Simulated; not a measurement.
C3H6FNO (SMILES CCOC(=N)F)

```xyz
12

C    -0.0404   -1.6392    1.0867
C     0.3477   -0.5825    0.0751
O    -0.5858    0.4937    0.1776
C    -0.4241    1.5377   -0.6412
N     0.4202    1.7887   -1.5359
F    -1.3864    2.4068   -0.3714
H     0.6626   -2.4847    1.0361
H    -1.0545   -2.0160    0.8861
H    -0.0189   -1.2275    2.1068
H     1.3665   -0.1991    0.2664
H     0.3261   -0.9858   -0.9538
H     1.1107    1.0498   -1.6550
```

Computed with an electronic-structure code, RKS B3LYP-D4/def2-SVP.

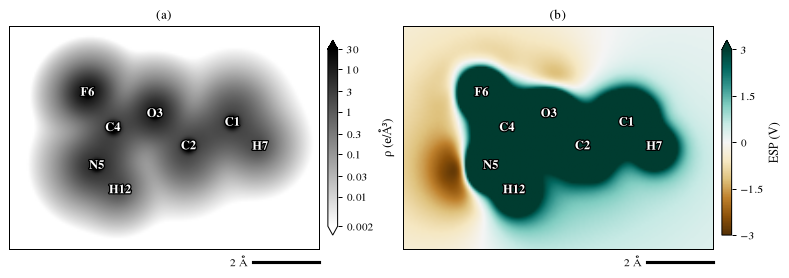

Figure 1. (a) total electron density; (b) molecular electrostatic potential on the plane of atoms O3, C4 and F6.

Q: What do the fields say about this system?

A:
- Atoms in the plane: C, O, N, F and H.
- C–N (1.26 Å): the density is about 2.9 e/Å³ at the midpoint.
- C–F (1.32 Å): the density is about 2.4 e/Å³ at the midpoint.
- C–O (1.34 Å): ρ at the midpoint is about 2.5 e/Å³.
- C–C (1.51 Å): ρ at the midpoint is about 1.7 e/Å³.
- N–H (1.02 Å): the density is about 2.8 e/Å³ at the midpoint.
- In this plane, outside the dense part of the molecule, the potential is most negative (−2.8 V) near N5.

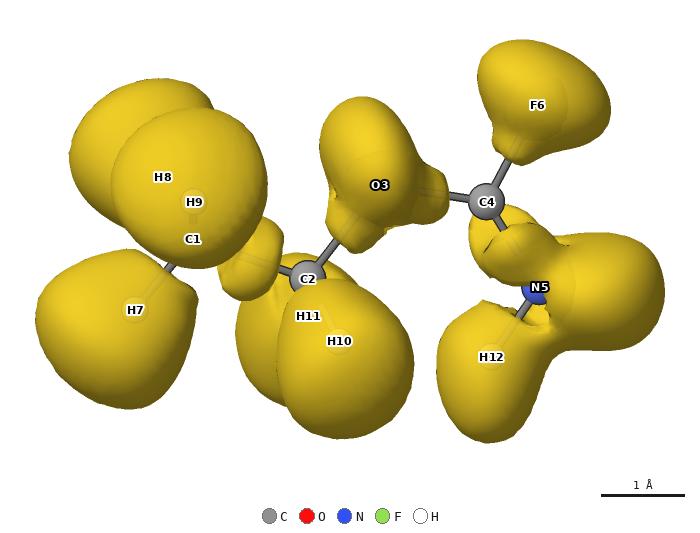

Figure 2. Isosurface of the electron localisation function at 0.75 (yellow), seen at a tilt. Only the valence region is drawn (cores and ρ < 0.01 e/Å³ removed).

Q: What do the ELF domains correspond to?

A: The surface consists of one region between bonded C–C atoms (shared pairs), five regions around hydrogen nuclei, one region on F in which the atom's valence shell and bonds are merged, one region on O in which the atom's valence shell and bonds are merged and one joined region spread over several atoms (H, N), in which their bonds and any lone pairs are merged. Profiles from the grid: C–N (1.26 Å): the ELF peaks at about 0.90 between the atoms: a multiple bond. C–F (1.32 Å): the ELF peaks at about 0.85 between the atoms: a polar covalent bond.

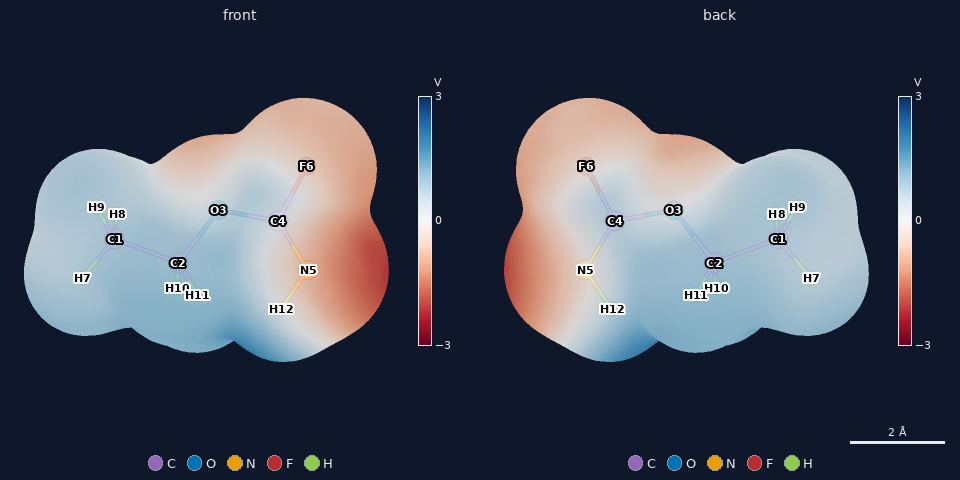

Figure 3. The electrostatic potential painted on the density surface at 0.002 e/bohr³, seen from the front and from behind; the colour scale runs from red (negative) to blue (positive).

Q: Describe the electrostatic potential map.

A: The most negative region (about −2.0 V) lies over N5, the most positive (about +1.8 V) over H12. N5 is a likely acceptor of a hydrogen bond.

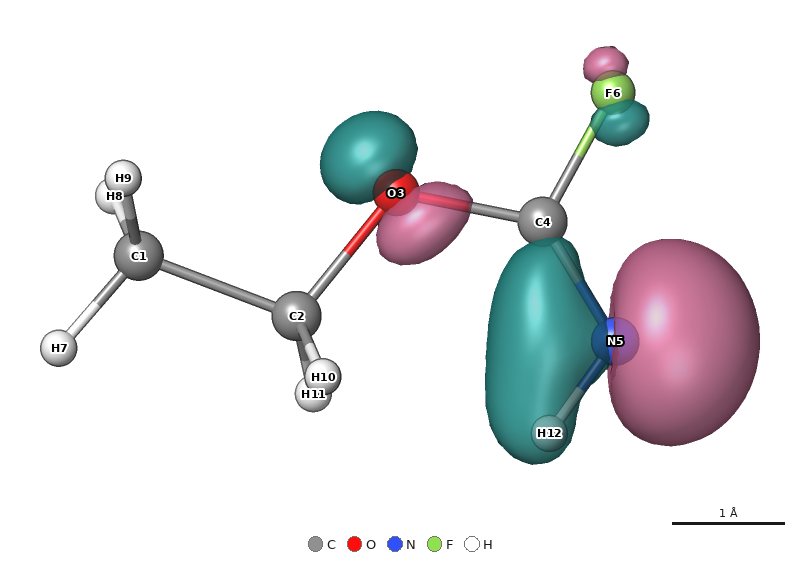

Figure 4. The HOMO−1 at ±0.2 Å⁻³ᐟ² (teal and pink are the two phases), seen across its widest extent.

Q: Where does this orbital lie, and at what energy?

A: It lies mainly on N5 (about 70 %), O3 (about 10 %) and C4 (about 10 %); largely a lone pair of N5. Its energy is −7.93 eV.

The B3LYP-D4/def2-SVP relaxation behind this (12 atoms in its input) took 33 s on 2 threads of Arm Neoverse V1, with a peak memory of 0.26 GiB. Command: `dft run input.yaml --threads 2 --pin off --max-ram 3072MiB --backend cpu --events-out ev --progress --plain --runs-dir out`. The host was shared, so the time is rough. The program was a development build.
